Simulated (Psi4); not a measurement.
**WO3 (SMILES [O]=[W](=[O])=[O]): PBE/def2-SVPD (core potential)**

Aim: the vertical singlet–triplet gap of WO3 at PBE/def2-SVPD (core potential), from 2 runs. Input form: a Python script.

The calculation is run with Psi4 1.11.

### Step 1. The molecule

WO3: 4 atoms, total charge 0, spin state singlet. As SMILES, `[O]=[W](=[O])=[O]`. Geometry: relaxed at PBE0-D4/def2-TZVP.

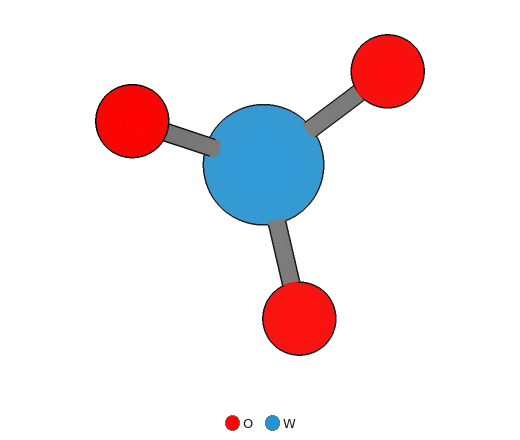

Viewed from a chosen angle; oxygen red, tungsten blue.

### Step 2. Energy and forces at PBE/def2-SVPD (core potential)

The input, job.py:

```python
import psi4

psi4.set_memory('1600 MB')
psi4.set_num_threads(1)
psi4.set_output_file('output.dat', False)

molecule = psi4.geometry("""
O     -0.237500     0.265200     1.555000
W     -0.366400    -0.283700    -0.065200
O      1.071700    -1.143300    -0.433900
O     -0.412200     1.101500    -1.076300
units angstrom
symmetry c1
no_reorient
no_com
""")

psi4.set_options({
    'basis': 'def2-SVPD',
    'reference': 'rks',
    'puream': True,
    'e_convergence': 1e-09,
    'd_convergence': 1e-08,
    'scf_type': 'pk',
    'dft_radial_points': 99,
    'dft_spherical_points': 590,
})

result, w = psi4.gradient('pbe', molecule=molecule, return_wfn=True)
print('gradient / Eh bohr^-1')
print(result.np.round(6))
print(f'energy = {w.energy():.10f} Eh')
```

Launch:

```sh
python job.py
```

output.dat:

```text
[...]
    !!!  WARNING: ECP capability is in beta. Please check occupations closely.  !!!
[...]
  Running in c1 symmetry.
[...]
  Nuclear repulsion =  140.368928856597250
[...]
  Multiplicity = 1
[...]
  Nalpha       = 19
  Nbeta        = 19
[...]
    Number of basis functions: 104
[...]
   @RKS iter   1:  -291.05530654638164    3.38879e-01   1.78244e-02 DIIS/ADIIS
[...]
   @RKS iter  15:  -292.52175359707627   -8.52651e-13   2.10535e-09 DIIS
[...]
    Orbital Energies [Eh]
    ---------------------
    Doubly Occupied:
       1A    -18.787306     2A    -18.787302     3A    -18.787295
       4A     -2.932729     5A     -1.632285     6A     -1.632277
       7A     -1.630407     8A     -0.847952     9A     -0.828527
      10A     -0.828518    11A     -0.389486    12A     -0.389481
      13A     -0.372420    14A     -0.372405    15A     -0.370428
      16A     -0.319765    17A     -0.284152    18A     -0.284152
      19A     -0.274938
[...]
  @RKS Final Energy:  -292.52175359707627
   => Energetics <=
    Nuclear Repulsion Energy =            140.3689288565972504
    One-Electron Energy =                -702.7550049072899583
    Two-Electron Energy =                 302.9520166779852275
    DFT Exchange-Correlation Energy =     -33.0876942243687395
    Empirical Dispersion Energy =           0.0000000000000000
    VV10 Nonlocal Energy =                  0.0000000000000000
    Total Energy =                       -292.5217535970762697
[...]
 Multipole Moments:
 ------------------------------------------------------------------------------------
     Multipole            Electronic (a.u.)      Nuclear  (a.u.)        Total (a.u.)
 ------------------------------------------------------------------------------------
 L = 1.  Multiply by 2.5417464519 to convert [e a0] to [Debye]
 Dipole X            :          1.6211250           -3.3138237           -1.6926988
 Dipole Y            :          2.9326186           -4.1282957           -1.1956771
 Dipole Z            :          0.7802101           -1.0476642           -0.2674540
 Magnitude           :                                                    2.0895943
[...]
  -Total Gradient:
     Atom            X                  Y                   Z
    ------   -----------------  -----------------  -----------------
       1       -0.006668678893    -0.011789486446    -0.025863220395
       2        0.037571285001     0.026480688266     0.005985263424
       3       -0.026989769476     0.010096805911     0.004955488410
       4       -0.003899901350    -0.024709021948     0.014954607095
[...]
```

The script printed:

```text
gradient / Eh bohr^-1
[[-0.006669 -0.011789 -0.025863]
 [ 0.037571  0.026481  0.005985]
 [-0.02699   0.010097  0.004955]
 [-0.0039   -0.024709  0.014955]]
energy = -292.5217535971 Eh
```

It took 15 s on 1 thread of Intel Xeon 6975P-C (Granite Rapids), shared host; peak memory 0.64 GiB.

### Step 3. The triplet: the energy at UPBE/def2-SVPD (core potential)

The input, calc.py:

```python
import psi4

psi4.set_memory('1600 MB')
psi4.set_num_threads(1)
psi4.set_output_file('o3w.out', False)

geom = psi4.geometry("""
0 3
O
W 1 1.715504
O 2 1.715513 1 107.4768
O 2 1.715576 1 107.47451 3 -115.41534
symmetry c1
no_reorient
no_com
""")

psi4.set_options({
    'reference': 'uks',
    'puream': True,
    'e_convergence': 1e-09,
    'd_convergence': 1e-08,
    'scf_type': 'pk',
    'dft_radial_points': 99,
    'dft_spherical_points': 590,
    'maxiter': 100,
})

result, w = psi4.energy('pbe/def2-SVPD', molecule=geom, return_wfn=True)
psi4.oeprop(w, 'QUADRUPOLE', 'WIBERG_LOWDIN_INDICES', 'LOWDIN_CHARGES', title='PBE')
print(f'total energy {result:.8f} hartree = {result * 27.211386:.5f} eV')
```

Launch:

```sh
python calc.py
```

o3w.out:

```text
[...]
    !!!  WARNING: ECP capability is in beta. Please check occupations closely.  !!!
[...]
  Running in c1 symmetry.
[...]
  Nuclear repulsion =  140.368912315718376
[...]
  Multiplicity = 3
[...]
  Nalpha       = 20
  Nbeta        = 18
[...]
    Number of basis functions: 104
[...]
   @UKS iter   1:  -291.51752765081801   -7.23402e-02   1.42163e-02 DIIS/ADIIS
[...]
   @UKS iter  22:  -292.44509912170849   -1.53477e-12   1.44982e-09 DIIS
[...]
   @S^2 Observed:                2.007550200E+00
[...]
    Orbital Energies [Eh]
    ---------------------
    Alpha Occupied:
       1A    -18.835654     2A    -18.835634     3A    -18.835631
       4A     -2.939153     5A     -1.646666     6A     -1.646662
       7A     -1.626805     8A     -0.895837     9A     -0.875838
      10A     -0.875825    11A     -0.434625    12A     -0.434619
      13A     -0.401792    14A     -0.399520    15A     -0.399518
      16A     -0.354016    17A     -0.343377    18A     -0.331492
      19A     -0.331488    20A     -0.211065
    Alpha Virtual:
      21A     -0.119268    22A     -0.119260    23A     -0.049819
      24A     -0.036688    25A     -0.036685    26A      0.009981
[...]
  @UKS Final Energy:  -292.44509912170849
   => Energetics <=
    Nuclear Repulsion Energy =            140.3689123157183758
    One-Electron Energy =                -701.6451864530934017
    Two-Electron Energy =                 301.8665202309491633
    DFT Exchange-Correlation Energy =     -33.0353452152826392
    Empirical Dispersion Energy =           0.0000000000000000
    VV10 Nonlocal Energy =                  0.0000000000000000
    Total Energy =                       -292.4450991217084947
[...]
 Multipole Moments:
 ------------------------------------------------------------------------------------
     Multipole            Electronic (a.u.)      Nuclear  (a.u.)        Total (a.u.)
 ------------------------------------------------------------------------------------
 L = 1.  Multiply by 2.5417464519 to convert [e a0] to [Debye]
 Dipole X            :         15.6400582          -15.0251265            0.6149317
 Dipole Y            :          9.8835764           -9.4948555            0.3887209
 Dipole Z            :          7.2500842           -6.9649381            0.2851460
 Magnitude           :                                                    0.7813790
 L = 2.  Multiply by 1.3450342976 to convert [e a0^2] to [Debye ang]
 Quadrupole XX       :        -85.4605652           55.2121521          -30.2484132
 Quadrupole XY       :         34.9662722          -34.2037465            0.7625257
[...]
```

The script printed:

```text
total energy -292.44509912 hartree = -7957.83648 eV
```

Wall time 20 s (1 thread of Intel Xeon 6975P-C (Granite Rapids), shared host); peak memory 0.64 GiB.

### Step 4. Results

Level: PBE/def2-SVPD (core potential).

| quantity | value |
| --- | --- |
| singlet: total energy | -292.52175 Eh |
| singlet: dipole moment | 5.31 D |
| singlet: HOMO energy | -7.48 eV |
| singlet: LUMO energy | -5.55 eV |
| singlet: HOMO–LUMO gap | 1.93 eV |
| singlet: largest force on an atom | 2.384 eV/Å |
| triplet: total energy | -292.44510 Eh |
| triplet: dipole moment | 1.99 D |
| triplet: HOMO energy (highest over α and β) | -5.74 eV |
| triplet: ⟨S²⟩ | 2.008 |
| vertical energy of the triplet above the singlet | 2.086 eV |

**Reading.** At this shape the triplet lies 2.09 eV (201 kJ/mol) above the singlet. The largest force (singlet) is 2.38 eV/Å: the shape isn't a stationary point for this species at this level.
